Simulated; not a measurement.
**Molecular dynamics, with input and output: Si2H5ClO (part 2 of 2)**

The same run, continued: Si2H5ClO; RKS r2SCAN-D4/def2-SVP. It belongs to a series of runs on one base structure; here: dynamics from the last frame of an earlier run.

Geometry of the input (Å):
```
Si 0.3174  -0.0961  0.1124
Cl -0.4824  0.6163  1.9545
H  1.6575  -0.8818  0.3277
H  0.4641  0.9641  -1.0136
O  -0.8347  -1.2046  -0.2737
Si -1.5350  -2.4969  0.5272
H  -1.0790  -2.6843  1.8719
H  -2.9764  -2.0816  0.5781
H  -1.7035  -3.6603  -0.3575
```

**The program's output, continued**
```
md step    92: t =    46.00 fs  T =   523.6 K  F+E_penalty+E_count = -30395.50982525 eV  E_kin = 0.473770 eV  conserved = -30395.03605549 eV  (31 SCF iters)
md step    93: t =    46.50 fs  T =   557.1 K  F+E_penalty+E_count = -30395.54044242 eV  E_kin = 0.504082 eV  conserved = -30395.03636074 eV  (31 SCF iters)
md step    94: t =    47.00 fs  T =   580.5 K  F+E_penalty+E_count = -30395.56185997 eV  E_kin = 0.525285 eV  conserved = -30395.03657469 eV  (30 SCF iters)
md step    95: t =    47.50 fs  T =   590.3 K  F+E_penalty+E_count = -30395.57074670 eV  E_kin = 0.534086 eV  conserved = -30395.03666054 eV  (30 SCF iters)
md step    96: t =    48.00 fs  T =   584.9 K  F+E_penalty+E_count = -30395.56580150 eV  E_kin = 0.529198 eV  conserved = -30395.03660329 eV  (31 SCF iters)
md step    97: t =    48.50 fs  T =   565.4 K  F+E_penalty+E_count = -30395.54801367 eV  E_kin = 0.511609 eV  conserved = -30395.03640447 eV  (31 SCF iters)
md step    98: t =    49.00 fs  T =   535.5 K  F+E_penalty+E_count = -30395.52061421 eV  E_kin = 0.484525 eV  conserved = -30395.03608924 eV  (31 SCF iters)
md step    99: t =    49.50 fs  T =   500.6 K  F+E_penalty+E_count = -30395.48864595 eV  E_kin = 0.452937 eV  conserved = -30395.03570917 eV  (31 SCF iters)
these checks for a lower state are left out or cut short: starts, cluster_reference, orbital_swaps, neighbouring_geometries, increment
1020 factors; their error is unknown
mean field evaluation 800: about -30395.4055 eV, gradient 1.1e-1 eV
mean field -30395.40549527 eV, -1117.0105492055 hartree, gradient 1.1e-5 eV, S^2 0.000000; 0 other end points of the search recorded, 0 dependent functions left out
the calculation of the forces begins
reference -30395.40550528 eV, -1117.0105495733 hartree; 29, 29 occupied and 64, 64 virtual orbitals, 1020 factors
1020 factors; their error is unknown
mean field -30395.40549527 eV, -1117.0105492055 hartree, gradient 1.1e-5 eV, S^2 0.000000; 1 other end points of the search recorded, 0 dependent functions left out
the calculation of the forces begins
reference -30395.40550528 eV, -1117.0105495733 hartree; 29, 29 occupied and 64, 64 virtual orbitals, 1020 factors
md step   100: t =    50.00 fs  T =   467.3 K  F+E_penalty+E_count = -30395.45812831 eV  E_kin = 0.422789 eV  conserved = -30395.03533898 eV  (26 SCF iters)
```

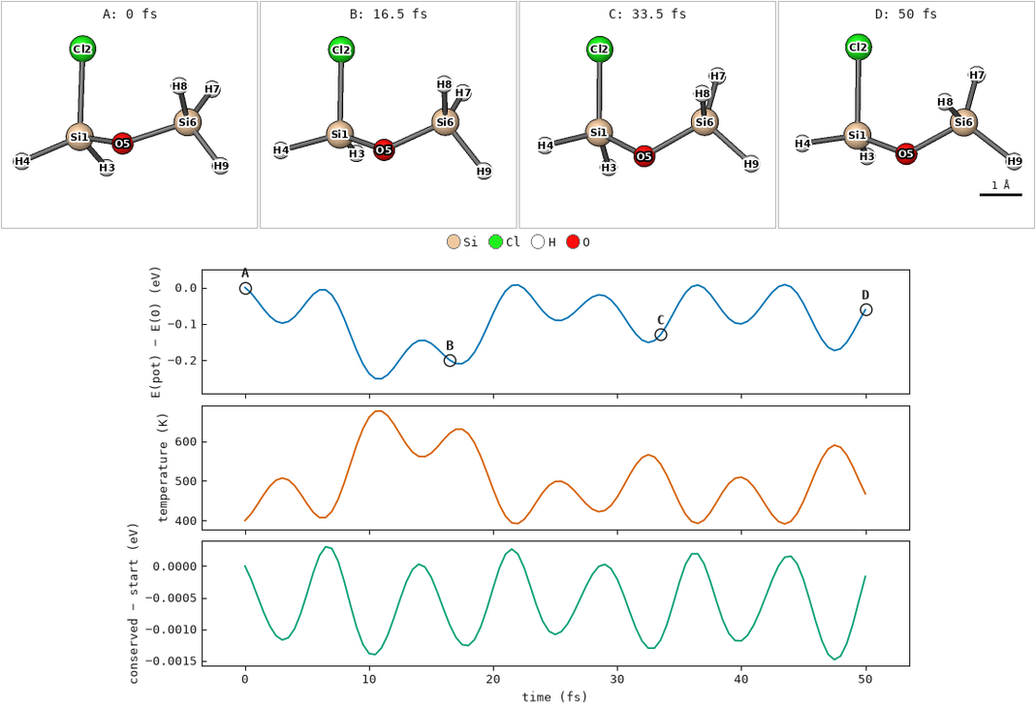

Frames of the molecular dynamics (ball-and-stick, seen at a tilt) above the curves, on which the letters mark them. The trajectory kept here has 101 frames over 50 fs. The temperature starts at 400 K, ranges from 391 to 676 K and averages 479 K over the second half. The potential energy ends 0.061 eV below its first value. The conserved quantity stays within 0.0018 eV. After an unweighted best fit of the last frame on the first, the root-mean-square displacement is 0.35 Å.

```
Total energy: -30395.45813832 eV, -1117.0124838017 hartree
Atom 0 at     0.184947    -0.090444     0.080800 Å, force    -0.057710     1.049092     2.446316 eV/Å
Atom 1 at    -0.409591     0.651810     2.034308 Å, force     0.031633    -0.459038    -1.036038 eV/Å
Atom 2 at     1.546206    -0.404270     0.364553 Å, force     1.262460    -0.321803    -0.124536 eV/Å
Atom 3 at     0.004490     1.055960    -0.742251 Å, force    -0.243829     0.750606    -1.042872 eV/Å
Atom 4 at    -0.633185    -1.403974    -0.353745 Å, force    -0.022803    -0.584035    -0.591479 eV/Å
Atom 5 at    -1.597968    -2.464023     0.486641 Å, force     0.172530    -0.566303     1.292289 eV/Å
Atom 6 at    -1.272356    -2.293374     2.002009 Å, force    -0.375514    -0.211911    -1.025750 eV/Å
Atom 7 at    -2.925225    -1.932277     0.126808 Å, force    -0.516598    -0.445349     0.150424 eV/Å
Atom 8 at    -1.304059    -3.925723     0.129418 Å, force    -0.250169     0.788741    -0.068354 eV/Å
Dipole moment:    -0.000816    -0.250976    -0.317659 e Å
```

**Trajectory as extended XYZ (Å, eV, eV/Å), 11 of the 101 frames kept, from step=0 to step=100**
```
9
Properties=species:S:1:pos:R:3:forces:R:3 step=0 time_fs=0.0 energy=-30395.39710 temperature=400.0
Si    0.3174   -0.0961    0.1124    0.4826  -0.2327   0.1392
Cl   -0.4824    0.6163    1.9545    0.7137   0.1530  -0.6642
H     1.6575   -0.8818    0.3277   -0.9056   0.8873   0.0180
H     0.4641    0.9641   -1.0136   -0.2073  -0.6395   1.0091
O    -0.8348   -1.2046   -0.2737    0.6004  -0.3497  -0.4243
Si   -1.5350   -2.4969    0.5272   -2.1839   1.0543  -1.2685
H    -1.0790   -2.6843    1.8719    0.7465  -0.3623   0.8926
H    -2.9764   -2.0816    0.5781    0.0233  -0.0282   0.3901
H    -1.7035   -3.6603   -0.3575    0.7304  -0.4822  -0.0920
9
Properties=species:S:1:pos:R:3:forces:R:3 step=10 time_fs=5.0 energy=-30395.43568 temperature=442.2
Si    0.2970   -0.1012    0.1060   -0.9167  -0.0844   1.8330
Cl   -0.4722    0.6138    1.9576    0.4021   0.2406  -0.5370
H     1.5110   -0.7845    0.4784    1.0108  -0.1359  -0.0050
H     0.3920    0.9429   -0.8788    0.0798   0.6034  -0.5646
O    -0.8072   -1.2275   -0.2796    0.1331  -0.3825  -0.9659
Si   -1.5412   -2.4846    0.5238   -0.9077   0.2199   0.0996
H    -0.9780   -2.4863    1.9732   -0.2759  -0.5721  -1.0533
H    -2.9697   -2.0863    0.5111   -0.2603  -0.0010   0.4949
H    -1.6472   -3.6787   -0.4185    0.7347   0.1122   0.6981
9
Properties=species:S:1:pos:R:3:forces:R:3 step=20 time_fs=10.0 energy=-30395.63419 temperature=660.5
Si    0.2713   -0.1067    0.1138    0.3146   0.6813   1.7779
Cl   -0.4594    0.6130    1.9571   -0.0122   0.2938  -0.2240
H     1.5407   -0.6869    0.6159    0.3012   0.0174  -0.5605
H     0.3319    1.0202   -0.8314    0.0900  -0.0596  -0.2536
O    -0.7775   -1.2559   -0.2997   -0.2019  -0.2472  -1.2290
Si   -1.5560   -2.4697    0.5200   -0.4756   0.1695   0.1037
H    -0.9198   -2.4215    1.8869   -0.2838  -0.5846  -0.2314
H    -3.0084   -2.0961    0.5544    0.1337  -0.1742   0.2115
H    -1.4283   -3.6892   -0.3367    0.1340  -0.0963   0.4055
9
Properties=species:S:1:pos:R:3:forces:R:3 step=30 time_fs=15.0 energy=-30395.55091 temperature=569.8
Si    0.2478   -0.1065    0.1363    1.6636   1.2942   0.6581
Cl   -0.4465    0.6141    1.9552   -0.3156   0.2774   0.1454
H     1.6452   -0.5937    0.6281   -0.8917   0.1808  -0.8914
H     0.2922    1.0875   -0.8458   -0.0132  -0.9966   0.4945
O    -0.7506   -1.2878   -0.3375   -0.3440   0.1209  -0.8786
Si   -1.5751   -2.4538    0.5159    0.1508  -0.4795  -0.6436
H    -0.9088   -2.4862    1.7795    0.2372  -0.1346   1.3747
H    -3.0266   -2.1426    0.6464    0.0641  -0.1301  -0.1634
H    -1.1777   -3.7195   -0.1616   -0.5511  -0.1326  -0.0956
9
Properties=species:S:1:pos:R:3:forces:R:3 step=40 time_fs=20.0 energy=-30395.46861 temperature=478.7
Si    0.2361   -0.0968    0.1648   -0.1206  -0.1888  -0.0041
Cl   -0.4357    0.6171    1.9542   -0.4446   0.2827   0.5710
H     1.5982   -0.4766    0.4543    0.7675  -0.5652   0.0135
H     0.2486    0.9753   -0.7860   -0.1529   0.7388  -0.7598
O    -0.7288   -1.3181   -0.3877   -0.4187   0.3164   0.1833
Si   -1.5912   -2.4424    0.5091    2.2494  -1.4234   1.3110
H    -0.8872   -2.5782    1.8993   -0.7536   0.4788  -0.6519
H    -3.0346   -2.2166    0.7039   -0.1825   0.0785  -0.3483
H    -1.0546   -3.7694   -0.0028   -0.9440   0.2822  -0.3146
9
Properties=species:S:1:pos:R:3:forces:R:3 step=50 time_fs=25.0 energy=-30395.48729 temperature=498.5
Si    0.2258   -0.0874    0.1919    0.4839  -0.3562  -2.2695
Cl   -0.4279    0.6220    1.9572   -0.3959   0.2620   0.9179
H     1.6666   -0.4675    0.2641   -0.1743  -0.2331   0.3341
H     0.1698    0.9755   -0.8498   -0.1659   0.1085   0.1949
O    -0.7130   -1.3437   -0.4350   -0.3121   0.4405   1.2819
Si   -1.5907   -2.4418    0.5118    1.0736  -0.7253   0.9068
H    -1.0113   -2.5668    1.9187   -0.2588   0.5931  -0.2999
H    -3.0695   -2.2738    0.6789    0.2101   0.2194  -0.4473
H    -1.1376   -3.7767    0.0773   -0.4607  -0.3089  -0.6188
9
Properties=species:S:1:pos:R:3:forces:R:3 step=60 time_fs=30.0 energy=-30395.45104 temperature=459.4
Si    0.2189   -0.0813    0.2004    0.8341  -0.4063  -3.5745
Cl   -0.4227    0.6286    1.9661   -0.2781   0.1713   0.9594
H     1.7101   -0.5153    0.1557   -1.0262   0.2454   0.5189
H     0.0583    1.0146   -0.8835    0.1126  -0.5168   0.9162
O    -0.7018   -1.3628   -0.4636   -0.1018   0.3884   1.9253
Si   -1.5810   -2.4480    0.5202   -0.2649  -0.5411  -1.3177
H    -1.1858   -2.4238    1.9020    0.5539   0.2303   1.0076
H    -3.0672   -2.2782    0.5523    0.1080   0.3499  -0.2971
H    -1.3327   -3.8336    0.0270    0.0624   0.0791  -0.1381
9
Properties=species:S:1:pos:R:3:forces:R:3 step=70 time_fs=35.0 energy=-30395.43806 temperature=445.0
Si    0.2171   -0.0793    0.1811   -1.3394  -1.1529  -1.3645
Cl   -0.4193    0.6363    1.9814   -0.0625  -0.0381   0.5513
H     1.5756   -0.5251    0.1642    1.1469  -0.2026   0.3993
H    -0.0349    0.9771   -0.7499    0.0288   0.9400  -0.6688
O    -0.6922   -1.3764   -0.4641    0.1258   0.1659   1.8355
Si   -1.5727   -2.4585    0.5208   -0.5606  -0.0522  -0.2863
H    -1.2620   -2.2341    2.0276    0.0831  -0.4504  -1.0433
H    -3.0377   -2.2030    0.3596    0.0333   0.2785   0.0972
H    -1.5116   -3.8725   -0.0539    0.5445   0.5118   0.4797
9
Properties=species:S:1:pos:R:3:forces:R:3 step=80 time_fs=40.0 energy=-30395.49746 temperature=509.6
Si    0.2068   -0.0856    0.1482   -0.3920  -0.0835  -0.5728
Cl   -0.4164    0.6438    2.0003    0.0566  -0.2900  -0.0001
H     1.6216   -0.5560    0.2641   -0.1173   0.3145  -0.0104
H    -0.1077    1.0921   -0.7151    0.4084  -0.2726  -0.1268
O    -0.6804   -1.3871   -0.4378    0.5519   0.1967   1.0419
Si   -1.5698   -2.4685    0.5177   -1.4657   1.4207  -0.6370
H    -1.3055   -2.1414    1.9683    0.1222  -0.6417  -0.3394
H    -2.9946   -2.0677    0.1893    0.1645  -0.0970   0.4385
H    -1.5680   -3.8233   -0.0401    0.6714  -0.5471   0.2061
9
Properties=species:S:1:pos:R:3:forces:R:3 step=90 time_fs=45.0 energy=-30395.44082 temperature=448.1
Si    0.1928   -0.0925    0.1113    0.9069   1.2057   0.7017
Cl   -0.4132    0.6493    2.0192    0.0674  -0.4614  -0.5713
H     1.6663   -0.5258    0.3601   -0.9756   0.4694  -0.4553
H    -0.0943    1.1649   -0.7279    0.4218  -1.0051   0.1356
O    -0.6607   -1.3951   -0.3962    0.5830  -0.0195   0.0142
Si   -1.5788   -2.4686    0.5077   -1.3433   0.5131  -1.8053
H    -1.3130   -2.1838    1.8723    0.3074  -0.2146   1.4659
H    -2.9259   -1.9545    0.1151   -0.2994  -0.4090   0.3728
H    -1.4726   -3.8684    0.0301    0.3319  -0.0786   0.1417
9
Properties=species:S:1:pos:R:3:forces:R:3 step=100 time_fs=50.0 energy=-30395.45813 temperature=467.3
Si    0.1849   -0.0904    0.0808   -0.0577   1.0491   2.4463
Cl   -0.4096    0.6518    2.0343    0.0316  -0.4590  -1.0360
H     1.5462   -0.4043    0.3646    1.2625  -0.3218  -0.1245
H     0.0045    1.0560   -0.7423   -0.2438   0.7506  -1.0429
O    -0.6332   -1.4040   -0.3537   -0.0228  -0.5840  -0.5915
Si   -1.5980   -2.4640    0.4866    0.1725  -0.5663   1.2923
H    -1.2724   -2.2934    2.0020   -0.3755  -0.2119  -1.0258
H    -2.9252   -1.9323    0.1268   -0.5166  -0.4453   0.1504
H    -1.3041   -3.9257    0.1294   -0.2502   0.7887  -0.0684
```

**Key numbers**

- outcome: finished
- mean temperature over the second half: 479 K
- trajectory: 100 steps, 50 fs
- ensemble: nve
- temperature in the input: 400.0 K
- time step: 0.5 fs
- potential energy (last step): −30395.4581 eV
- mean-field energy (last step): −30395.4055 eV
- largest force (length of the vector) (last step): 2.662 eV/Å
- hardware: 2 threads of Arm Neoverse V1, 24 GiB of memory available, shared host
- wall time: 5.6 min (CPU time 11 min)
- peak memory: 0.14 GiB

**Remarks**

So short a trajectory is not equilibrated.
